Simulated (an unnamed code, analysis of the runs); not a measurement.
# Scatterers in a linear Ag-W chain, part 3 of 3

Which defect blocks the current most, and in which spin?

unnamed code; DFT PBE, plane waves, PAW; relaxation of a chain's period (the session's first sound run).

So far, absolute moment (μB): step 2 (relaxing the period) 4.69; step 3 (channels of the lead, other starting moments, k-mesh 1×1×15) 4.73.

## 6. Transmission

This step: DFT PBE, plane waves, PAW; transmission of a junction in a chain (unnamed code).

System of this step: linear Ag-W chain, one atom moved sideways, not relaxed. The cell holds 12 atoms: 6 Ag and 6 W. Its edges and angles: a = 7.500 Å, b = 7.500 Å, c = 32.039 Å, α = 90.0°, β = 90.0°, γ = 90.0°. Vacuum lies along a and b. The structure's axis is c.

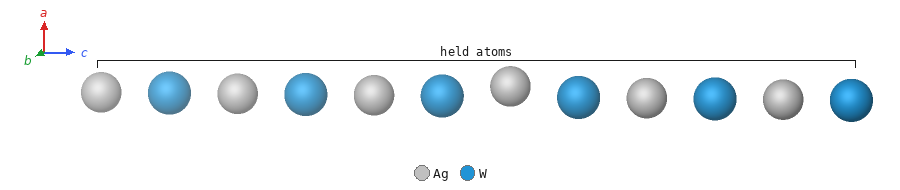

The cell of this step (silver light grey, tungsten blue).

The cell is now read as a scatterer between two semi-infinite leads, named by two sites one period apart. The scattering states in its self-consistent potential are matched to the leads' states at each energy. One point across is taken, as for a wire in vacuum.

input.yaml reads:

```yaml
crystal:
  lattice:
    - [7.5, 0.0, 0.0]
    - [0.0, 7.5, 0.0]
    - [0.0, 0.0, 32.0385640822]
  atoms:
    - { symbol: Ag, position: [0.5, 0.5, 0.0], spin: 0.06 }
    - { symbol: W, position: [0.5, 0.5, 0.083333333], spin: 2.85 }
    - { symbol: Ag, position: [0.5, 0.5, 0.166666667], spin: 0.06 }
    - { symbol: W, position: [0.5, 0.5, 0.25], spin: 2.85 }
    - { symbol: Ag, position: [0.5, 0.5, 0.333333333], spin: 0.06 }
    - { symbol: W, position: [0.5, 0.5, 0.416666667], spin: 2.85 }
    - { symbol: Ag, position: [0.553333333, 0.5, 0.5], spin: 0.06 }
    - { symbol: W, position: [0.5, 0.5, 0.583333333], spin: 2.85 }
    - { symbol: Ag, position: [0.5, 0.5, 0.666666667], spin: 0.06 }
    - { symbol: W, position: [0.5, 0.5, 0.75], spin: 2.85 }
    - { symbol: Ag, position: [0.5, 0.5, 0.833333333], spin: 0.06 }
    - { symbol: W, position: [0.5, 0.5, 0.916666667], spin: 2.85 }
magnetization:
  spin_polarized: true
kpoints:
  mp_grid: { grid: [1, 1, 4] }
scf:
  occupations: { method: fermi_dirac, width: 0.05 }
hamiltonian:
  xc: pbe
output:
  transmission:
    e_range: [-2, 2]
    de: 0.035
    kmesh: [1, 1]
    reduced_basis: true
    leads: [[10, 0]]
  dos: { projected: true, e_range: [-4, 3] }
  write_potential: true
  write_density: true
  volumetric_format: npy
```

Launch:

```sh
$ dft run input.yaml --threads 4 --pin off --max-ram 8192MiB --backend cpu --events-out ev --progress --plain --runs-dir out
```

Numbers of over 12 decimals in the logs are rounded to 6 here.

The log of the run:

```text
[...]
Crystal: 12 atoms, lattice volume = 1802.169 Å³
Basis set: ecut = 420 eV, 35323 PW (Γ)
Bands: 130, of which v1, the nominal top of the filled ones, is band 99 counted from 1 (98 counted from 0)
Symmetry: 4 space group operations
[...]
k-points: 3 of 4
[...]
Starting moments: Σ|m| = 17.46 μB on 12 of 12 sites
[...]
SCF iter  11: F=-107802.805661 eV  HF=-107802.805661 eV  |F-HF|=7.57e-10  |Δ(HF+E_count)|=   4.43e-8  Δρ=4.85e-7 (↑4.85e-7 ↓4.33e-7)  dr2=1.14e-8  dr2_m=1.38e-9  M=28.238 μB ∫|m|=28.248 μB  ethr=5.05e-11  ⟨swp⟩=9.5  Hψ=2695  notcnv=0
SCF 1 converged in 11 iterations: F = -107802.805661 eV  dr2 = 1.14e-8
[...]
transmission: 80 of 480 steps passed
transmission: 120 of 480 steps passed
[...]
transmission: 480 of 480 steps passed
WARN: The output density's exchange-correlation potential varies sharply where the density is thin. Do not read a vacuum level from v_tot or v_xc, or from such a field of the output density. On a cell that repeats whose density bears no net charge and no dipole along the vacuum's axis use v_es (v_loc + v_h of the components); under efield.dipole_correction with no amplitude use v_es + v_field, which holds any externa [...]
SCF converged after 11 iterations
Magnetization: 28.2376 μB (113.1188 up, 84.8812 down)
Absolute magnetization: 28.2613 μB (∫|ρ↑−ρ↓|, with the PAW one-centre terms)
[...]
Per-site moments (μB) at R_I (Å): [(0.057030, 1.101326), (2.855392, 1.101326), (0.056270, 1.101326), (2.857670, 1.101326), (0.059818, 1.101326), (2.869843, 1.101326), (0.058732, 1.113617), (2.869843, 1.101326), (0.059818, 1.101326), (2.857670, 1.101326), (0.056270, 1.101326), (2.855392, 1.101326)]
Free energy (F): -107802.805661 eV
[...]
Internal energy: -107802.690488 eV  (E = F + TS)
E sigma→0 (E₀):  -107802.748075 eV
Entropy (-TS):   -0.115172 eV (-9.598 meV/atom)
Fermi energy:    -1.837895 eV
[...]
--- Band table (eV; the first three rows and the last of 6) ---
  k-point 0 ↑: bands = [... 95 lower, -2.3739, -2.3134, -2.3134, -2.3037, -2.3013, -2.2945, -2.2914, -2.2889, ... 27 higher]
  k-point 1 ↑: bands = [... 95 lower, -2.3332, -2.3134, -2.3045, -2.3012, -2.3009, -2.2929, -2.2916, -2.2889, ... 27 higher]
  k-point 2 ↑: bands = [... 95 lower, -2.3414, -2.3134, -2.3042, -2.3014, -2.2946, -2.2919, -2.2896, -2.2821, ... 27 higher]
  k-point 2 ↓: bands = [... 95 lower, -0.1919, -0.1776, -0.1412, -0.0781, -0.0642, 0.0870, 0.0972, 0.3644, ... 27 higher]
--- Transmission ---
  basis      : 497 plane waves across, 40 finite elements along
  points     : 1, standing for a mesh of 1 x 1
[...]
crystal 0  : W1Ag1, at the sites [10, 0], period 5.3398 Å, over 29.37 Å; its Hamiltonian steps by up to 7.2 meV
[...]
filled         : 3.6 meV over the level at which it is neutral
    channels       : 3.000000e0 up, 1.000000e0 down
[...]
junction   : crystal 0 to crystal 0, 0.64 to 27.34 Å
    transmission   : 2.671779e0 up, 9.969294e-1 down
    error estimate : 5.081780e-4 up, 6.152973e-5 down from the reduction of the transverse basis, at the most 6.075919e-3 at -0.425000 eV
    conductance    : 2.5128e14 S/m² at 300 K (2.5107e14 on every other energy)
    error estimate : 0.1 % from the energy spacing and 0.0 % from band edges of the leads and from resonances (wavevectors taken as independent; lower de), 0.0 % from the reduction of the transverse basis, 0.5 % from the steps of its leads' Hamiltonians or their offsets (lay more layers), 0.1 % from the distance to neutral
    resistance     : 4.1501e-5 Ω µm² beyond half of each lead's own
```

Run time: 2.1 min. Hardware: 4 threads of Intel Xeon Platinum 8375C at 2.90GHz (Ice Lake), shared host; peak memory 4.2 GiB.

This step gave:

```yaml
energy_at_zero_smearing: -107802.7481 eV
total_moment: 28.24 μB
absolute_moment: 28.26 μB
transmission_at_the_energy_nearest_the_fermi_level_spin_up: 2.672
transmission_at_the_energy_nearest_the_fermi_level_spin_down: 0.9969
step_of_the_lead_s_hamiltonian: 7.2 meV
conductance_of_the_junction: 1.824 G₀
```

Transmission against energy, zero at the Fermi level:

```
energy (eV)  spin up  spin down
    -2.0000        0          0
    -1.7550        0      0.924
    -1.7200        0      1.000
    -1.5100        0      0.979
    -1.2650        0      0.985
    -0.9850        0      0.989
    -0.7400     3.48      0.984
    -0.5650     3.77          0
    -0.4950     3.54      0.999
    -0.3900     2.80      0.997
    -0.2500     2.78      0.997
    -0.0050     2.67      0.997
     0.2400    0.958      0.998
     0.4850    0.982      0.998
     0.7650    0.987      0.999
     1.0100    0.989      0.999
     1.2550    0.990       1.87
     1.5000    0.990       2.85
     1.7450    0.990       3.39
```

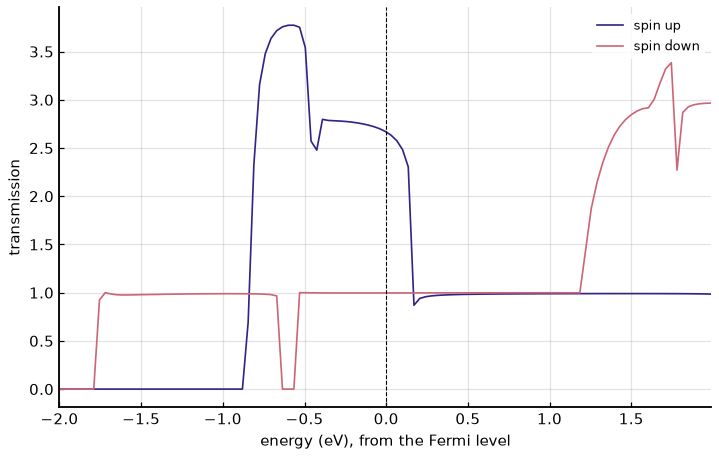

Transmission, plotted against energy.

The open channels of the lead by energy, zero at the Fermi level:

```
energy (eV)  spin up  spin down
     -1.790        0          0
     -1.615        0          1
     -1.405        0          1
     -1.195        0          1
     -0.985        0          1
     -0.810        4          1
     -0.600        4          0
     -0.390        3          1
     -0.215        3          1
     -0.005        3          1
      0.205        1          1
      0.415        1          1
      0.590        1          1
      0.800        1          1
      1.010        1          1
      1.185        1          1
      1.395        1          3
      1.605        1          3
      1.815        1          3
```

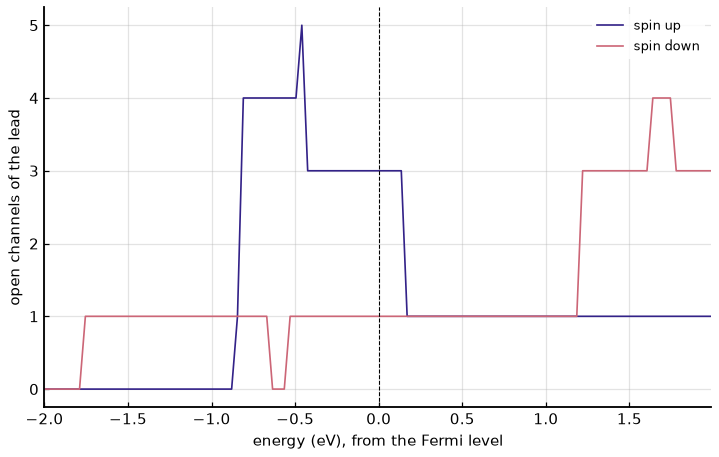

Open channels of the lead against energy.

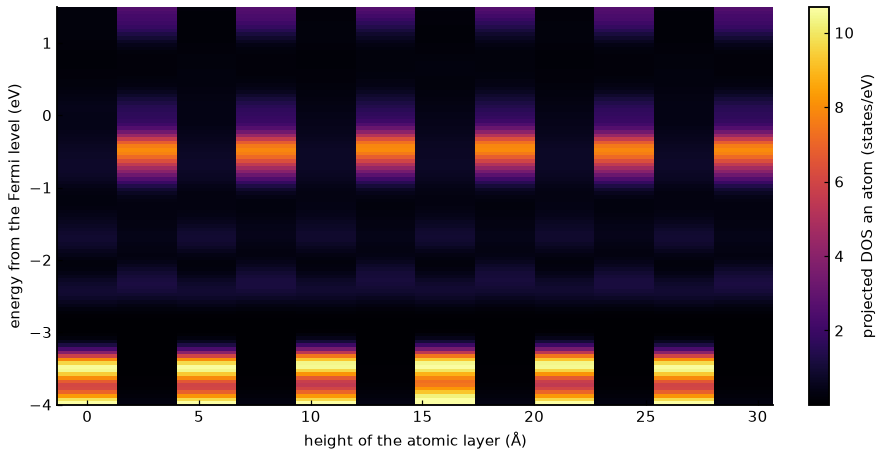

Projected DOS an atom over height of the atomic layer and energy from the Fermi level. Layers: Ag W Ag W Ag W Ag W Ag W Ag W (hydrogen named only where alone); broadened by a Gaussian of 0.15 eV, since few k-points sample the long cell.

Site moment by atom:

```
atom  site moment (μB)
 Ag1              0.06
  W2              2.86
 Ag3              0.06
  W4              2.86
 Ag5              0.06
  W6              2.87
 Ag7              0.06
  W8              2.87
 Ag9              0.06
 W10              2.86
Ag11              0.06
 W12              2.86
```

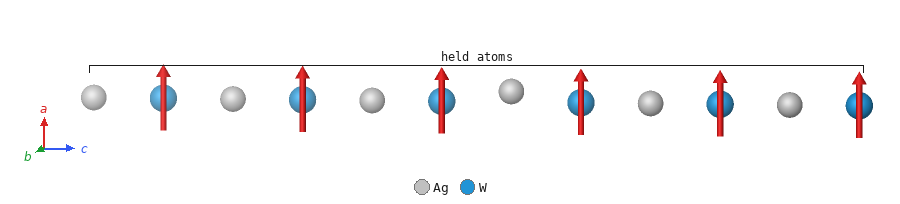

Site moment as arrows, the longest 2.87 μB. Up and down stand for the sign. Arrows give size and sign along the axis of quantisation, drawn up and down the page.

By hand: the program gives 2.5128 × 10^14 S/m² over the cell's cross-section of 56.25 Å² = 5.625 × 10^-19 m², so one cell conducts 1.413 × 10^-4 S. Divided by G0 = 2e²/h = 7.748 × 10^-5 S this is 1.82 G0, a resistance of 7.07 kΩ.

The conductance is 1.82 G₀, with 3 spin-up and 1 spin-down channels open in the lead. The lead's Hamiltonian steps by 7.2 meV, which the program lets pass, though it counts in the error estimate.

## 7. Landauer integrals

This step: Landauer integrals over the computed T(E), interpolated linearly between its energies (analysis of the runs above).

Conductance and thermopower are moments of T(E) over the thermal window; sliding the window along E stands for a gate that leaves T(E) rigid.

This step gave:

| Quantity | Value |
| --- | --- |
| conductance at 300 K, interpolated from T(E) | 1.823 G₀ |
| thermopower at 300 K | 3.063 μV/K |
| Lorenz number over L0 | 0.9737 |
| spin polarisation of the transmission | 45.57 % |

T(E) held rigid; rough near sharp steps of T(E). Conductance at 300 K against shift of the leads' level:

```
shift of the leads' level (eV)  conductance at 300 K (G₀)
                          -1.6                      0.488
                          -1.4                      0.491
                          -1.2                      0.493
                          -1.0                      0.498
                          -0.8                       1.62
                          -0.6                       1.99
                          -0.4                       1.86
                          -0.2                       1.88
                           0.0                       1.82
                           0.2                       1.07
                           0.4                      0.988
                           0.6                      0.992
                           0.8                      0.993
                           1.0                      0.994
                           1.2                       1.15
                           1.4                       1.80
                           1.6                       1.97
```

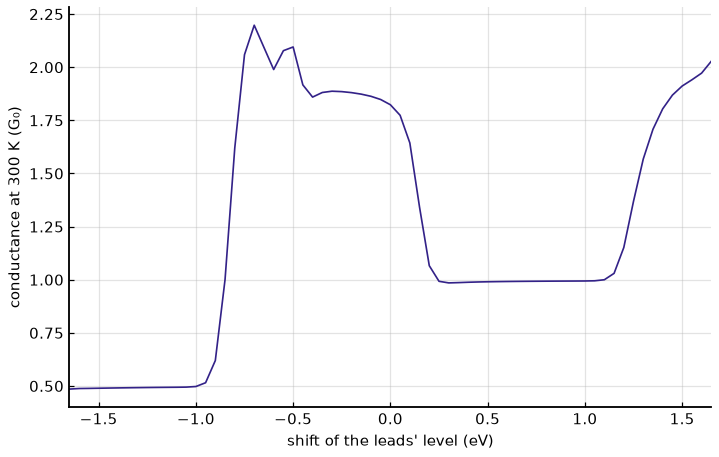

Conductance at 300 K against shift of the leads' level.

T(E) held rigid; rough near sharp steps of T(E). Table of thermopower at 300 K by shift of the leads' level:

```
shift of the leads' level (eV)  thermopower at 300 K (μV/K)
                         -1.50                       -0.235
                         -1.25                       -0.156
                         -1.00                        -3.65
                         -0.75                        -20.0
                         -0.50                         6.75
                         -0.25                        0.254
                          0.00                         3.06
                          0.25                         5.61
                          0.50                       -0.126
                          0.75                      -0.0461
                          1.00                       -0.111
                          1.25                        -22.5
                          1.50                        -2.78
```

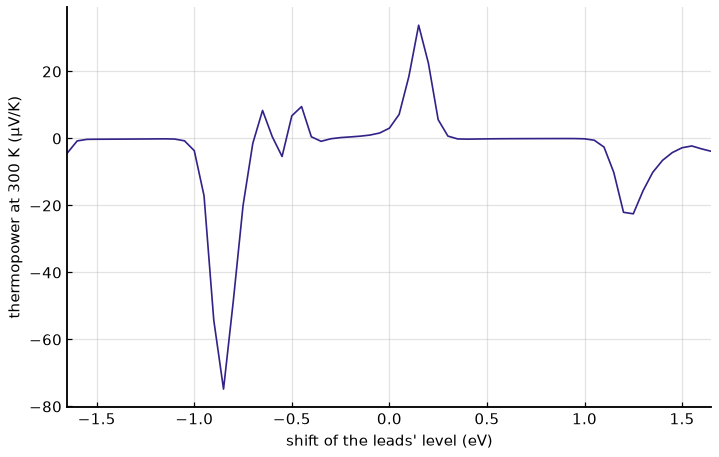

Thermopower at 300 K, plotted against shift of the leads' level.

The two levels move by half the bias each and T(E) is held rigid. Current from the zero-bias T(E) against bias:

```
bias (V)  current from the zero-bias T(E) (μA)
   0.000                                     0
   0.100                                  14.1
   0.200                                  27.9
   0.300                                  41.0
   0.400                                  52.9
   0.500                                  64.1
   0.600                                  75.3
   0.700                                  86.4
   0.800                                  97.5
   0.900                                   109
   1.000                                   120
   1.100                                   132
   1.200                                   144
   1.300                                   156
   1.400                                   168
   1.500                                   180
   1.600                                   191
   1.700                                   200
   1.800                                   207
   1.900                                   213
   2.000                                   219
```

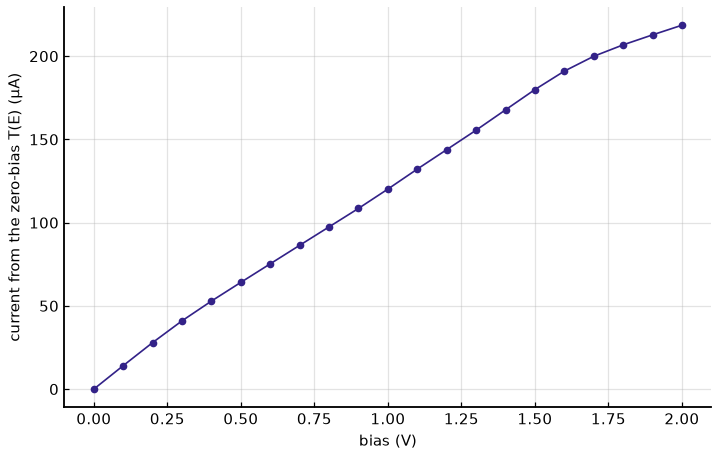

Current from the zero-bias T(E), plotted against bias.

By hand, Mott's formula: S = −(π²k²T/3e) d ln T/dE, and π²k²T/3e = 7.33 μV/K × eV at 300 K. The computed T is 3.72 at -0.075 eV and 3.57 at +0.065 eV (both spins added), so d ln T/dE ≈ -0.285 per eV and S ≈ 2.09 μV/K, against 3.06 from the integrals.

The thermopower is 3.06 μV/K. The Lorenz ratio is 0.97, where the Wiedemann-Franz law gives 1. Moving the level by up to 0.1 eV either way gives 1.0 to 19 μV/K.

## 8. What came out

| Property | Result |
| --- | --- |
| conductance of the perfect wire | 2.00 G₀ |
| conductance, one atom moved sideways, not relaxed | 1.82 G₀ |
| thermopower, one atom moved sideways, not relaxed | 3.06 μV/K |
| spin polarisation of T at the Fermi level, one atom moved sideways, not relaxed | 45.6 % |

What this shows: Summed over the computed window, 92 % of the lead's open channels pass the defect; the conductance at 300 K is 1.82 G₀. With one atom moved sideways, not relaxed, 91 % of the conductance of that run's own lead (2.00 G₀) is left, so it scatters little at the Fermi level. Transport is coherent and elastic here: the atoms are frozen, so scattering by vibrations plays no part. Spin-orbit coupling is left out, which matters for the bands of heavy atoms. No search over magnetic orders was made; another may lie lower.

[Logs are printed without paths, hosts, clocks, repeated set-up lines and the standing remarks that a program may print on its own settings, such as how far it seeks lower states.]

[Hosts, paths, dates, database ids (printed as entryN), source tags and the programs' standing remarks are cut or masked in the printed files.]
